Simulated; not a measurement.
# Electrostatic potential of Ba/Hf(0001)

A slab of Ba/Hf(0001) between vacuum on both sides (PBE, 6 × 6 k-points in the plane). The curve is the electrostatic potential energy of an electron, averaged over planes parallel to the surface; zero is the Fermi level.

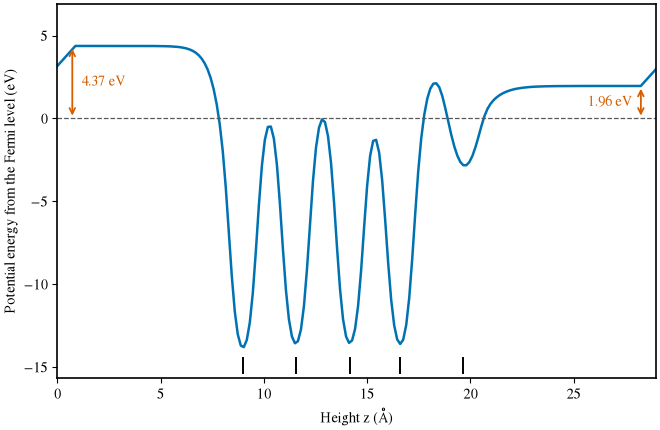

Away from the slab the potential is flat, and its height above the Fermi level is the work function: 1.96 eV on the upper face and 4.37 eV on the lower one. The difference of 2.41 eV is the step that the slab's dipole makes between its two sides. The kink at the cell's edge is the counter-step of the dipole correction. The ticks at the foot mark the five atomic layers, the adsorbate among them, 10.6 Å from the first to the last. There is one Ba atom to 35.5 Å² of surface. Ba sits on the upper face alone, in fcc hollows; whether it would rather sit elsewhere isn't told here. The lower face is bare. Near the atoms the curve depends on how their cores are smoothed; only its flat parts count here. With so few layers the work function can still change by about a tenth of an eV as the slab grows.

Values given without a source come from calculations.

The run (relaxation of atoms and DOS, PBE, BaHf16, 17 atoms, k-mesh 6×6×1, cutoff 420 eV) took 9 min on 4 threads of Arm Neoverse V1, shared host.
